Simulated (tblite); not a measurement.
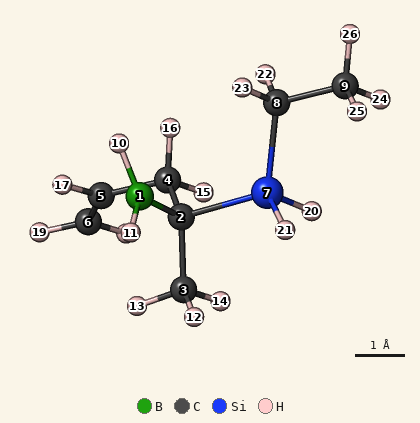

**Figure 1.** The structure as given in the input (ball-and-stick view, seen at a tilt; atoms are numbered from 1 in the order of the input). Bond lengths as drawn: B–C 1.55 Å, B–H 1.17 Å, C–C 1.32 to 1.54 Å, C–H 1.08 to 1.09 Å, C–Si 1.90 to 1.94 Å and H–Si 1.47 Å.

## C₇H₁₇BSi: frequency calculation

- system: C₇H₁₇BSi
- method: GFN2-xTB harmonic vibrations, gas phase (tblite 0.8.0)

It belongs to a series of runs on one base structure; here: H on C replaced by allyl.

Input file
```
{"job": {"kind": "ir", "xc": "GFN2-xTB", "basis": "xTB"}, "charge": 0, "multiplicity": 1}
B     -0.497624    -1.226406     1.405003
C     -0.530106    -0.655704    -0.032175
C     -1.059487    -1.600395    -1.113393
C     -1.207846     0.718338    -0.185315
C     -2.672199     0.614818     0.100499
C     -3.633339     0.923706    -0.749693
Si     1.366827    -0.428339    -0.381656
C      2.225985     0.776035     0.811708
C      3.707471     0.936177     0.490461
H     -0.499313    -0.510201     2.332850
H     -0.415965    -2.381614     1.578924
H     -0.585151    -2.575622    -1.044047
H     -2.134075    -1.736024    -0.998047
H     -0.880473    -1.203360    -2.112409
H     -1.059424     1.113460    -1.194410
H     -0.767295     1.421221     0.526944
H     -2.912481     0.233861     1.085749
H     -3.417270     1.295243    -1.738644
H     -4.676255     0.825949    -0.497842
H      1.457454     0.103788    -1.753197
H      2.053867    -1.727500    -0.349432
H      1.750833     1.757559     0.770528
H      2.121221     0.424889     1.839446
H      3.840858     1.302917    -0.524097
H      4.220523    -0.018540     0.572011
H      4.182220     1.638359     1.173509
```

The first line tells a small driver script what to run in tblite; the rest is the geometry in Å.

Run as:
```bash
OMP_NUM_THREADS=1 python <driver script> task.json out
```

Log
```
mode    cm-1     km/mol
  1      41.1      0.10
  2      48.4      0.03
  3      74.0      0.05
  4      78.5      0.17
  5     108.4      0.31
  6     171.2      0.18
  7     183.4      0.53
  8     221.3      0.25
  9     225.8      0.20
 10     240.8      0.75
 11     260.0      1.35
 12     321.3      0.11
 13     355.9      0.52
 14     363.7      0.27
 15     375.7      1.70
 16     429.5      6.07
 17     461.7     37.99
 18     581.7     12.19
 19     600.0      4.18
 20     694.3     20.43
 21     708.0    114.77
 22     734.0     61.73
 23     740.7    229.07
 24     784.9    227.86
 25     820.7     45.61
 26     826.2     13.93
 27     850.0    199.40
 28     891.7     11.88
 29     913.1     11.49
 30     959.5      8.19
 31     977.8     10.75
 32     998.4     11.79
 33    1020.1     11.95
 34    1024.1     12.25
 35    1072.9     11.82
 36    1077.9     15.43
 37    1090.1      8.64
 38    1163.0      3.02
 39    1174.5     11.00
 40    1209.3     42.10
 41    1238.8      1.78
 42    1273.2      3.19
 43    1282.7     43.29
 44    1288.3      7.70
 45    1309.3      5.71
 46    1417.2      2.23
 47    1419.0      1.18
 48    1419.5      1.92
 49    1470.2      0.48
 50    1477.8      0.79
 51    1503.4      2.82
 52    1510.9      3.76
 53    1512.2      1.39
 54    1517.5      3.61
 55    1717.3     17.78
 56    2182.1    343.02
 57    2218.2    265.63
 58    2616.5    120.98
 59    2644.4    158.63
 60    2942.4     42.95
 61    2953.2     33.56
 62    2969.6     37.34
 63    2982.8     26.69
 64    2993.4     43.94
 65    3013.6     41.74
 66    3017.6     45.34
 67    3036.5     49.79
 68    3039.5     33.90
 69    3043.6     36.58
 70    3045.8     37.92
 71    3092.7     27.12
 72    3116.2     61.25
```

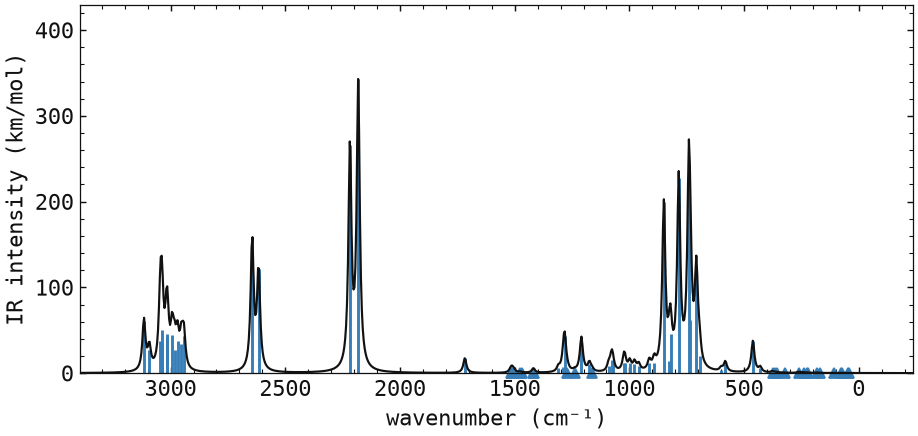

**Figure 2.** Harmonic infrared spectrum, unscaled: sticks (degenerate modes added up, dark ones marked on the axis) with a Lorentzian envelope of 16 cm⁻¹ full width, scaled to the tallest stick. 72 modes from 41 to 3116 cm⁻¹, none imaginary. The strongest line is at 2182 cm⁻¹ (343 km/mol).

Key numbers

```csv
quantity,value
outcome,converged
total energy,−722.9373 eV
zero-point energy,136.0080 kcal/mol
hardware,"1 CPU thread, shared host"
wall time,5.1 s
peak memory,0.18 GiB
```

Hardware: one thread of Intel Xeon at 2.5 GHz. The machine was shared with other jobs.
